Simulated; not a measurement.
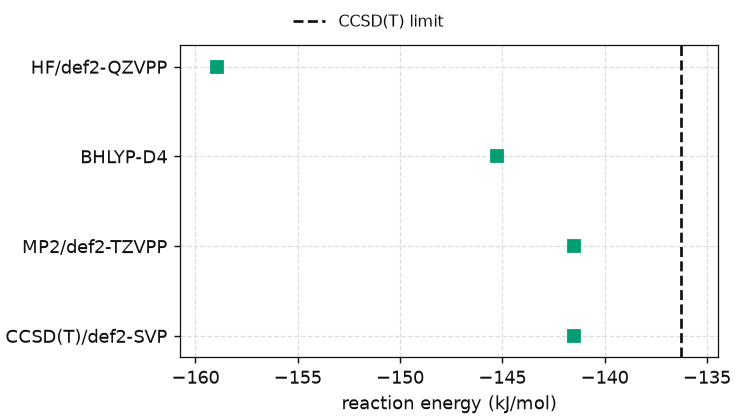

Electronic reaction energy of C₂H₆AlClO (C[CH2][Al]([OH])[Cl]) + H₂O (O) → AlH₂O₂Cl ([OH][Al]([OH])[Cl]) + C₂H₆ (CC) (SMILES in brackets) at several levels (functionals in def2-TZVPP unless a basis is named), isolated molecules at PBE0-D4 triple-zeta geometries, minima by their frequencies, no zero-point or thermal terms. The line is frozen-core CCSD(T) at the basis limit (MP2 extrapolated from triple and quadruple zeta, plus CCSD(T) less MP2 in a smaller set). The distance of MP2/def2-TZVPP and CCSD(T)/def2-SVP to the limit includes basis error.

What do zero-point energy and temperature add?

Answer. Zero-point change 5.9 kJ/mol; at 298.15 K and 1 bar the CCSD(T) limit plus thermal terms gives an enthalpy of reaction of −134.0 and a free energy of −127.3 kJ/mol (harmonic PBE0-D4 modes, ideal gas).

Give the values.

Answer.
```
           level  kJ/mol  less CCSD(T) limit
   HF/def2-QZVPP  −158.9               −22.7
        BHLYP-D4  −145.2                −9.0
  MP2/def2-TZVPP  −141.5                −5.2
CCSD(T)/def2-SVP  −141.5                −5.2
   CCSD(T) limit  −136.3                 0.0
```

Caveats: one conformer of each flexible molecule.
